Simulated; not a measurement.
# Cu3I: one candidate structure, part 2 of 3

Aim: relax Cu3I from this start, ReO3 type (Pm-3m, No. 221), and see where it ends.

DFT PBE, scalar-relativistic, plane waves, PAW.

### 3 Coarse relaxation

Contents of input.yaml:

```yaml
crystal:
  lattice:
    - [4.6740796329, 0.0, 0.0]
    - [0.0, 4.6740796329, 0.0]
    - [0.0, 0.0, 4.6740796329]
  atoms:
    - { symbol: Cu, position: [0.5, 0.0, 0.0] }
    - { symbol: Cu, position: [0.0, 0.5, 0.0] }
    - { symbol: Cu, position: [0.0, 0.0, 0.5] }
    - { symbol: I, position: [0.0, 0.0, 0.0] }
basis:
  ecutwfc: 420
kpoints:
  mp_grid: { grid: [4, 4, 4] }
hamiltonian:
  xc: pbe
scf:
  occupations: { method: gaussian, width: 0.1 }
  lower_state_search: "off"
output:
  forces: true
  stress: true
  eigenvalues: true
relax:
  adjacent_minimum: "off"
  f_tol: 0.04
  max_steps: 70
  cell: { stress_tol: 0.4 }
```

On the command line:

```console
dft run input.yaml --threads 1 --pin off --max-ram 2560MiB --backend cpu --events-out ev --progress --plain --runs-dir out
```

Standard output:

```text
Warning: RAYON_NUM_THREADS=1 ignored (pool sized by the plan → 1); use --threads N
Engine: dft, x86_64-unknown-linux-gnu
Pseudopotentials: kind: paw
Pseudopotential: Cu, paw, valence charge 19, recommended cutoff 420 eV (normal), Cu.paw
Pseudopotential: I, paw, valence charge 17, recommended cutoff 420 eV (normal), I.paw
Functional definition: PBE
  parameter kappa = 0.804
  parameter beta = 0.06672455060314922
  exchange = pbe_x(kappa = kappa, mu = beta*pi^2/3)
  correlation = pbe_c(beta = beta)
Crystal: 4 atoms, lattice volume = 102.115 Å³
Basis set: ecut = 420 eV, 2007 PW (Γ), exchange–correlation on 64×64×64 points (8 copies of the dense FFT grid, shifted against one another)
Bands: 45, of which v1, the nominal top of the filled ones, is band 37 counted from 1 (36 counted from 0)
Symmetry: 48 space group operations
Space group: Pm-3m (ITA 221), of the structure as read, at distance tolerance 4.7e-5 Å
k-points: 10 of 64
Non-local potential: Cu, projectors of the file, l = 0: 3, l = 1: 2, l = 2: 3, l = 3: 1
Non-local potential: I, projectors of the file, l = 0: 2, l = 1: 2, l = 2: 2, l = 3: 2
PAW form: soft (Blöchl's): semilocal exchange-correlation on the pseudo side does not see the compensation charge
PAW one-centre angular grid: Cu, 590 points (default); XC on 64 Gauss nodes
PAW one-centre angular grid: I, 590 points (default); XC on 64 Gauss nodes
Initial density: superposition of atomic densities (neutral atoms: chi_scale 0, normalization atom), corrected by the library's trained network
Initial wavefunctions: pseudopotential atomic-orbital guess
Functional: x = pbe(κ = 0.804, μ = 0.2195149727645171), c = pbe(β = 0.06672455060314922)
SCF iter   1: F=—  HF=-27382.023367 eV  |F-HF|=—  |Δ(HF+E_count)|=         —  Δρ=4.90e-3  dr2=2.03e-2  ethr=1.77e-3  ⟨swp⟩=8.1  Hψ=2052  notcnv=0  defer=2
preconditioner: auto → LDOS  [insulator: Δε(μ)=0.283 eV  Ē_g=8.405 eV  σ=0.100 eV  W_gap=0.67  n_scr=26 (ndim 8)  ℏωp=23.2 eV  f_vac=0.268  D(μ)=2.01/eV (n_scr^D=6)  ε∞_Penn≈8.6  β→1.0]
SCF iter   2: F=—  HF=-27382.040154 eV  |F-HF|=—  |Δ(HF+E_count)|=   1.68e-2  Δρ=1.20e-2  dr2=8.70e-2  ethr=2.74e-5  ⟨swp⟩=2.0  Hψ=928  notcnv=0  defer=22
SCF iter   3: F=—  HF=-27382.027213 eV  |F-HF|=—  |Δ(HF+E_count)|=   1.29e-2  Δρ=5.63e-3  dr2=1.82e-2  ethr=2.74e-5  ⟨swp⟩=2.4  Hψ=875  notcnv=0  defer=22
SCF iter   4: F=—  HF=-27382.022765 eV  |F-HF|=—  |Δ(HF+E_count)|=   4.45e-3  Δρ=1.03e-3  dr2=6.52e-4  ethr=2.47e-5  ⟨swp⟩=2.0  Hψ=680  notcnv=0  defer=10
SCF iter   5: F=—  HF=-27382.022799 eV  |F-HF|=—  |Δ(HF+E_count)|=   3.40e-5  Δρ=2.74e-4  dr2=5.28e-5  ethr=8.82e-7  ⟨swp⟩=2.0  Hψ=589  notcnv=0  defer=10
SCF iter   6: F=—  HF=-27382.022842 eV  |F-HF|=—  |Δ(HF+E_count)|=   4.26e-5  Δρ=2.01e-5  dr2=7.41e-7  ethr=7.13e-8  ⟨swp⟩=2.5  Hψ=618  notcnv=0  defer=10
SCF iter   7: F=—  HF=-27382.022843 eV  |F-HF|=—  |Δ(HF+E_count)|=   8.70e-7  Δρ=1.23e-5  dr2=1.53e-7  ethr=1.35e-10  ⟨swp⟩=10.5  Hψ=2287  notcnv=0
SCF iter   8: F=-27382.022843 eV  HF=-27382.022843 eV  |F-HF|=2.96e-9  |Δ(HF+E_count)|=   1.65e-8  Δρ=1.57e-6  dr2=2.20e-9  ethr=1.35e-10  ⟨swp⟩=5.2  Hψ=1546  notcnv=0
SCF 1 converged in 8 iterations: F = -27382.022843 eV  dr2 = 2.20e-9
relax step   1: F+E_penalty+E_count = -27382.02284281 eV  Δ(F+E_penalty+E_count) = +0.000e0 eV  max|allowed force component| = 2.846e-29 eV/Å  Δτ_max = 0.0000 Å  P = +13.914 GPa  Ω = 102.115 Å³  (8 SCF iters, dr2 threshold 1.00e-7 eV, accepted)
Crystal: 4 atoms, lattice volume = 117.789 Å³
Basis set: ecut = 420 eV, 2325 PW (Γ), exchange–correlation on 64×64×64 points (8 copies of the dense FFT grid, shifted against one another)
Initial density: handed on by an earlier stage of this run
Initial wavefunctions: those handed on with the density
iter 1 solved again at ethr=4.59e-4 eV; its pass at ethr=3.10e-3 eV (dr2=3.39e-1 eV) is discarded
SCF iter   1: F=—  HF=-27382.925164 eV  |F-HF|=—  |Δ(HF+E_count)|=         —  Δρ=2.06e-2  dr2=3.39e-1  ethr=4.59e-4  ⟨swp⟩=1.7  Hψ=2428  notcnv=0
preconditioner: auto → LDOS  [insulator: Δε(μ)=0.669 eV  Ē_g=7.855 eV  σ=0.100 eV  W_gap=0.77  n_scr=26 (ndim 8)  ℏωp=21.6 eV  f_vac=0.305  D(μ)=2.89/eV (n_scr^D=18)  ε∞_Penn≈8.6  β→1.0]
SCF iter   2: F=—  HF=-27383.128433 eV  |F-HF|=—  |Δ(HF+E_count)|=   2.03e-1  Δρ=4.56e-2  dr2=1.39e0  ethr=4.58e-4  ⟨swp⟩=3.0  Hψ=1017  notcnv=0  recentre
SCF iter   3: F=—  HF=-27382.867329 eV  |F-HF|=—  |Δ(HF+E_count)|=   2.61e-1  Δρ=8.30e-3  dr2=5.57e-2  ethr=4.58e-4  ⟨swp⟩=2.2  Hψ=962  notcnv=0  defer=18
SCF iter   4: F=—  HF=-27382.856304 eV  |F-HF|=—  |Δ(HF+E_count)|=   1.10e-2  Δρ=5.18e-4  dr2=4.08e-4  ethr=7.53e-5  ⟨swp⟩=2.0  Hψ=617  notcnv=0  defer=18
SCF iter   5: F=—  HF=-27382.856885 eV  |F-HF|=—  |Δ(HF+E_count)|=   5.81e-4  Δρ=3.13e-4  dr2=8.59e-5  ethr=5.51e-7  ⟨swp⟩=2.1  Hψ=642  notcnv=0  defer=18
SCF iter   6: F=—  HF=-27382.856811 eV  |F-HF|=—  |Δ(HF+E_count)|=   7.46e-5  Δρ=6.73e-5  dr2=9.16e-6  ethr=1.16e-7  ⟨swp⟩=2.0  Hψ=603  notcnv=0  defer=18
SCF iter   7: F=—  HF=-27382.856817 eV  |F-HF|=—  |Δ(HF+E_count)|=   6.64e-6  Δρ=1.55e-5  dr2=5.44e-7  ethr=1.24e-8  ⟨swp⟩=2.0  Hψ=642  notcnv=0  defer=18
SCF iter   8: F=-27382.856818 eV  HF=-27382.856818 eV  |F-HF|=1.02e-7  |Δ(HF+E_count)|=   5.70e-7  Δρ=9.62e-6  dr2=1.02e-7  ethr=5.41e-10  ⟨swp⟩=10.0  Hψ=1974  notcnv=0
SCF 2 converged in 8 iterations: F = -27382.856818 eV  dr2 = 1.02e-7
relax step   2: F+E_penalty+E_count = -27382.85681813 eV  Δ(F+E_penalty+E_count) = -8.340e-1 eV  max|allowed force component| = 1.219e-29 eV/Å  Δτ_max = 0.0000 Å  P = +4.493 GPa  Ω = 117.789 Å³  energy of the carried Pulay correction = -4.476e-3 eV  (8 SCF iters, dr2 threshold 4.00e-7 eV, accepted)
Crystal: 4 atoms, lattice volume = 127.068 Å³
Basis set: ecut = 420 eV, 2517 PW (Γ), exchange–correlation on 64×64×64 points (8 copies of the dense FFT grid, shifted against one another)
iter 1 solved again at ethr=1.15e-4 eV; its pass at ethr=3.10e-3 eV (dr2=8.47e-2 eV) is discarded
SCF iter   1: F=—  HF=-27383.054491 eV  |F-HF|=—  |Δ(HF+E_count)|=         —  Δρ=9.88e-3  dr2=9.04e-2  ethr=1.15e-4  ⟨swp⟩=2.1  Hψ=2357  notcnv=0
preconditioner: auto → LDOS  [insulator: Δε(μ)=0.304 eV  Ē_g=7.393 eV  σ=0.100 eV  W_gap=0.56  n_scr=26 (ndim 8)  ℏωp=20.8 eV  f_vac=0.320  D(μ)=1.88/eV (n_scr^D=6)  ε∞_Penn≈8.9  β→1.0]
SCF iter   2: F=—  HF=-27383.076345 eV  |F-HF|=—  |Δ(HF+E_count)|=   2.19e-2  Δρ=1.75e-2  dr2=2.12e-1  ethr=1.15e-4  ⟨swp⟩=2.3  Hψ=904  notcnv=0  recentre
SCF iter   3: F=—  HF=-27383.039402 eV  |F-HF|=—  |Δ(HF+E_count)|=   3.69e-2  Δρ=4.85e-3  dr2=2.20e-2  ethr=1.15e-4  ⟨swp⟩=2.0  Hψ=930  notcnv=0  defer=20
SCF iter   4: F=—  HF=-27383.034645 eV  |F-HF|=—  |Δ(HF+E_count)|=   4.76e-3  Δρ=5.29e-4  dr2=5.29e-4  ethr=2.97e-5  ⟨swp⟩=2.0  Hψ=591  notcnv=0  defer=20
SCF iter   5: F=—  HF=-27383.034802 eV  |F-HF|=—  |Δ(HF+E_count)|=   1.57e-4  Δρ=2.32e-4  dr2=4.24e-5  ethr=7.15e-7  ⟨swp⟩=2.0  Hψ=636  notcnv=0  defer=20
SCF iter   6: F=—  HF=-27383.034741 eV  |F-HF|=—  |Δ(HF+E_count)|=   6.10e-5  Δρ=3.96e-5  dr2=1.84e-6  ethr=5.74e-8  ⟨swp⟩=2.9  Hψ=850  notcnv=0  defer=20
SCF iter   7: F=—  HF=-27383.034748 eV  |F-HF|=—  |Δ(HF+E_count)|=   6.55e-6  Δρ=2.22e-5  dr2=5.03e-7  ethr=5.41e-10  ⟨swp⟩=9.8  Hψ=2125  notcnv=0
SCF iter   8: F=-27383.034748 eV  HF=-27383.034748 eV  |F-HF|=2.23e-8  |Δ(HF+E_count)|=   2.23e-7  Δρ=5.06e-6  dr2=3.25e-8  ethr=5.41e-10  ⟨swp⟩=6.1  Hψ=1734  notcnv=0
SCF 3 converged in 8 iterations: F = -27383.034748 eV  dr2 = 3.25e-8
relax step   3: F+E_penalty+E_count = -27383.03474776 eV  Δ(F+E_penalty+E_count) = -1.779e-1 eV  max|allowed force component| = 2.016e-28 eV/Å  Δτ_max = 0.0000 Å  P = +1.666 GPa  Ω = 127.068 Å³  energy of the carried Pulay correction = -6.840e-3 eV  (8 SCF iters, dr2 threshold 4.00e-7 eV, accepted)
[... 11 lines left out ...]
relax step   4: F+E_penalty+E_count = -27383.06217077 eV  Δ(F+E_penalty+E_count) = -2.742e-2 eV  max|allowed force component| = 5.811e-29 eV/Å  Δτ_max = 0.0000 Å  P = -0.116 GPa  Ω = 133.253 Å³  energy of the carried Pulay correction = -8.314e-3 eV  (6 SCF iters, dr2 threshold 4.00e-7 eV, accepted)
[... 15 lines left out ...]
relax step   5: F+E_penalty+E_count = -27383.09315192 eV  Δ(F+E_penalty+E_count) = -3.098e-2 eV  max|allowed force component| = 5.200e-29 eV/Å  Δτ_max = 0.0000 Å  P = +0.475 GPa  Ω = 133.253 Å³  stress off target by 4.75e-1 GPa  SCF on the basis re-selected at this cell (its energy is not comparable with the rows above)  (10 SCF iters)
[... 12 lines left out ...]
relax step   6: F+E_penalty+E_count = -27383.09630764 eV  Δ(F+E_penalty+E_count) = -3.156e-3 eV  max|allowed force component| = 2.224e-29 eV/Å  Δτ_max = 0.0000 Å  P = +0.207 GPa  Ω = 134.987 Å³  energy of the carried Pulay correction = -4.539e-4 eV  (6 SCF iters, dr2 threshold 4.00e-7 eV, accepted)
iter 1 solved again at ethr=6.29e-7 eV; its pass at ethr=3.10e-3 eV (dr2=4.66e-4 eV) is discarded
SCF iter   1: F=—  HF=-27383.094675 eV  |F-HF|=—  |Δ(HF+E_count)|=         —  Δρ=1.18e-4  dr2=1.41e-6  ethr=6.29e-7  ⟨swp⟩=3.2  Hψ=3026  notcnv=0
preconditioner: auto → LDOS  [insulator: Δε(μ)=0.164 eV  Ē_g=7.048 eV  σ=0.100 eV  W_gap=0.52  n_scr=32 (ndim 8)  ℏωp=20.2 eV  f_vac=0.340  D(μ)=2.01/eV (n_scr^D=6)  ε∞_Penn≈9.2  β→1.0]
SCF iter   2: F=—  HF=-27383.096758 eV  |F-HF|=—  |Δ(HF+E_count)|=   2.08e-3  Δρ=6.32e-6  dr2=6.36e-8  ethr=1.91e-9  ⟨swp⟩=3.1  Hψ=841  notcnv=0
SCF iter   3: F=—  HF=-27383.096758 eV  |F-HF|=—  |Δ(HF+E_count)|=   6.21e-8  Δρ=1.46e-5  dr2=1.96e-7  ethr=8.59e-11  ⟨swp⟩=2.8  Hψ=866  notcnv=0
SCF iter   4: F=—  HF=-27383.096758 eV  |F-HF|=—  |Δ(HF+E_count)|=   5.74e-8  Δρ=3.51e-6  dr2=1.54e-8  ethr=8.59e-11  ⟨swp⟩=2.0  Hψ=796  notcnv=0
SCF iter   5: F=-27383.096758 eV  HF=-27383.096758 eV  |F-HF|=1.79e-9  |Δ(HF+E_count)|=   1.94e-7  Δρ=8.39e-7  dr2=1.41e-9  ethr=3.46e-12  ⟨swp⟩=5.2  Hψ=2045  notcnv=0
SCF 7 converged in 5 iterations: F = -27383.096758 eV  dr2 = 1.41e-9
relax step   7: F+E_penalty+E_count = -27383.09675839 eV  Δ(F+E_penalty+E_count) = -4.508e-4 eV  max|allowed force component| = 1.280e-29 eV/Å  Δτ_max = 0.0000 Å  P = +0.200 GPa  Ω = 134.987 Å³  stress off target by 2.00e-1 GPa  SCF on the basis re-selected at this cell (its energy is not comparable with the rows above)  (5 SCF iters)
basis re-selected at this cell: Δ(F+E_penalty+E_count) = -4.508e-4 eV, ΔP = -0.008 GPa vs the last step (what re-selecting the basis moved, of the pressure what is left beyond the Pulay correction that the steps carried, after the strain that the cell walked since its last selection, with what the two solves' SCF thresholds leave and, on support functions, any second-order correction that the steps lacked; it is no measure of the basis error at this ecutwfc). This SCF's stress stands 2.00e-1 GPa from its target on what of the cell is left free (relax.cell.stress_tol is 4.00e-1 GPa) and its largest allowed force component is 1.28e-29 eV/Å (relax.f_tol is 4.00e-2 eV/Å): within both
SCF converged after 5 iterations
Free energy (F): -27383.096758 eV
Harris-Foulkes:  -27383.096758 eV  (|F-HF|=1.79e-9)
Internal energy: -27383.086701 eV  (E = F + TS)
E sigma→0 (E₀):  -27383.091730 eV
Entropy (-TS):   -0.010057 eV (-2.514 meV/atom)
Fermi energy:    5.872359 eV
--- Per-component energies (eV) ---
  E_band       = -2159.163572
  E_kinetic    = 1089.726652
  E_local      = -21665.855984  (includes V_loc(G=0)·N_el)
  E_nonlocal   = 1114.829696
  E_hartree    = 9798.772449
  E_xc         = -387.332640
  E_vxc        = -462.389716  (∫ρ·V_xc dr)
  E_paw        = -9837.720453  (= ΣΔE_a)
  E_vpaw       = -1833.019887  (= ΣTr[D̂ρ^β])
  E_aug_tail   = 0.000962  (compensation charges beyond the density's cutoff)
  E_ewald      = -7495.507384
  E_smearing   = -0.010057  (= −TS)
  E_closure    = 0.000000  (closes the sum)
  Σ components = -27383.096758   (vs F -27383.096758, Δ=0.00e0)
--- Forces (eV/Å), atoms counted from 1 ---
  atom   1  Cu    -0.00000000     0.00000000    -0.00000000
  atom   2  Cu    -0.00000000     0.00000000     0.00000000
  atom   3  Cu     0.00000000    -0.00000000     0.00000000
  atom   4  I      0.00000000     0.00000000     0.00000000
  max |Σ_I F_I| component: 1.61e-29 eV/Å
--- Stress (GPa, compression-positive) ---
        0.199655       0.000000       0.000000
        0.000000       0.199655       0.000000
        0.000000       0.000000       0.199655
  P = ⅓ Tr σ = 0.1997 GPa (1.997 kbar)
--- Band table (eV; the first three rows and the last of 10) ---
  k-point 0: bands = ["-106.9722", "-106.9722", "-106.9722", "-64.5560", "-64.5560", "-64.5560", "-64.2954", "-64.2954", "-64.2954", "-64.2953", "-64.2953", "-64.2953", "-42.5333", "-42.5333", "-42.5235", "-42.5235", "-42.5235", "-10.4805", "-0.4159", "-0.4159", "-0.4159", "2.2366", "2.2745", "2.2745", "2.2745", "2.3365", "2.3365", "2.7652", "2.7652", "2.9123", "2.9123", "2.9123", "3.0043", "3.0043", "3.0043", "3.1471", "4.1473", "5.1865", "5.1865", "9.6535", "9.6535", "9.6535", "11.0134", "11.0134", "11.0134"]
  k-point 1: bands = ["-106.9722", "-106.9722", "-106.9722", "-64.5561", "-64.5560", "-64.5560", "-64.2954", "-64.2954", "-64.2954", "-64.2953", "-64.2953", "-64.2953", "-42.5333", "-42.5329", "-42.5235", "-42.5235", "-42.5235", "-10.4319", "-1.2064", "-0.4554", "-0.4554", "2.2841", "2.3442", "2.3920", "2.3988", "2.3988", "2.6745", "2.7882", "2.8287", "2.9123", "2.9235", "2.9235", "2.9957", "2.9994", "2.9994", "3.1124", "4.3914", "5.2525", "6.0471", "9.0392", "9.0405", "9.0405", "10.0192", "10.4738", "10.4738"]
  k-point 2: bands = ["-106.9723", "-106.9722", "-106.9722", "-64.5562", "-64.5561", "-64.5561", "-64.2954", "-64.2954", "-64.2954", "-64.2954", "-64.2954", "-64.2953", "-42.5333", "-42.5326", "-42.5235", "-42.5235", "-42.5235", "-10.3815", "-1.7615", "-0.4927", "-0.4927", "2.2939", "2.3510", "2.5204", "2.5204", "2.6011", "2.7079", "2.8402", "2.9123", "2.9241", "2.9449", "2.9449", "2.9869", "2.9936", "2.9936", "3.0470", "4.3090", "5.3301", "7.3824", "8.4611", "8.4611", "9.3572", "10.1273", "10.4997", "10.5209"]
  k-point 9: bands = ["-106.9722", "-106.9722", "-106.9722", "-64.5567", "-64.5559", "-64.5559", "-64.2956", "-64.2956", "-64.2956", "-64.2951", "-64.2951", "-64.2951", "-42.5322", "-42.5322", "-42.5235", "-42.5235", "-42.5235", "-10.1787", "-1.7601", "-1.7601", "-1.7601", "2.5537", "2.5537", "2.5537", "2.6541", "2.6541", "2.6541", "2.7740", "3.0579", "3.0579", "3.0608", "3.0608", "3.0608", "3.4494", "3.4494", "3.4494", "5.8024", "5.8024", "5.8024", "9.1996", "9.1996", "9.1996", "9.8496", "10.2674", "10.2674"]
--- Relaxed structure (5 steps of the walk, 5 accepted, 2 SCFs on fresh bases) ---
  F+E_penalty+E_count = -27383.09675839 eV   max|allowed force component| = 1.280e-29 eV/Å   (the final SCF, on the basis selected at the relaxed cell)
  cell:  # Å, volume = 134.9867 Å³
    - [5.129759948442158, 5.115751414778594e-34, -6.4197664812907865e-34]
    - [1.2819471192327537e-33, 5.129759948442158, -3.209883240645393e-35]
    - [-6.4197664812907865e-34, -3.209883240645393e-35, 5.129759948442158]
  atoms:
    - { symbol: Cu, position: [0.5, -8.550733251547993e-38, 9.389040378557759e-38] }
    - { symbol: Cu, position: [8.718394643674667e-37, 0.5, 9.389040387300172e-38] }
    - { symbol: Cu, position: [8.718394642863109e-37, 5.583125805140647e-37, 0.5] }
    - { symbol: I, position: [-2.4545634144937614e-36, -2.464623103809412e-37, -1.341291478724871e-38] }
```

Wall time 15 s (1 thread of Intel Xeon 6975P-C (Granite Rapids), shared host); peak memory 0.47 GiB.

Step by step:

```csv
step,energy from step 1 (eV/cell),largest force component (eV/Å),pressure (GPa),volume (Å³)
1,0.0000,0.0000,13.91,102.11
2,-0.8340,0.0000,4.49,117.79
3,-1.0119,0.0000,1.67,127.07
4,-1.0393,0.0000,-0.12,133.25
5,-1.0703,0.0000,0.48,133.25
6,-1.0735,0.0000,0.21,134.99
7,-1.0739,0.0000,0.20,134.99
```

Step 1 is the start. Steps 5, 7 each repeat the geometry before them on a plane-wave basis chosen anew, so the energy can jump there without any move.

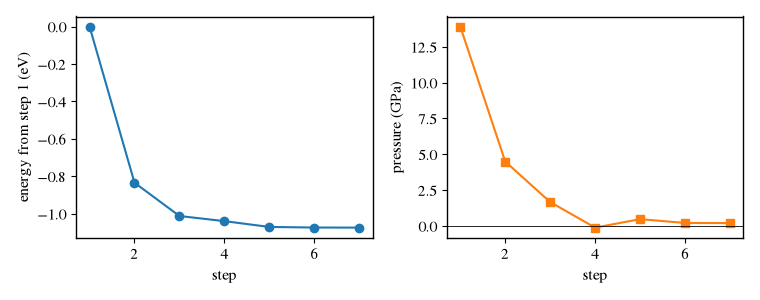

Energy and pressure along the relaxation.

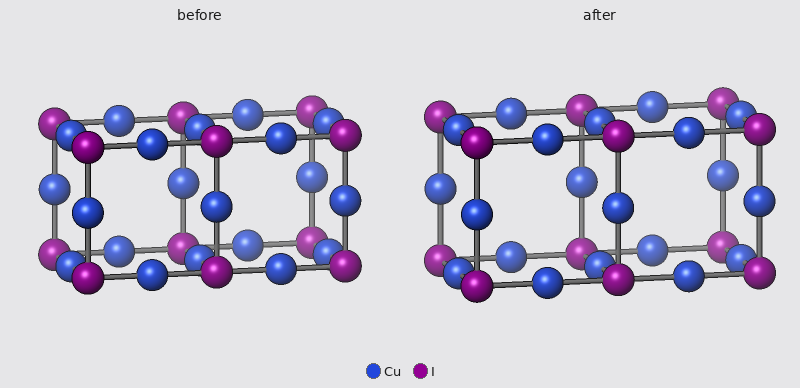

The structure before (left) and after (right) the relaxation, drawn at the same scale.

|  | before | after | change |
| --- | --- | --- | --- |
| a (Å) | 4.674 | 5.130 | +9.7 % |
| b (Å) | 4.674 | 5.130 | +9.7 % |
| c (Å) | 4.674 | 5.130 | +9.7 % |
| volume (Å³/atom) | 25.53 | 33.75 | +32.2 % |
| shortest distance (Å) | 2.337 | 2.565 | +9.7 % |
| space group (0.01 Å) | Pm-3m | Pm-3m | same |

Forces and stress were held to the start's 48 operations: a distortion of lower symmetry was not tested.

[end of part 2 of 3]
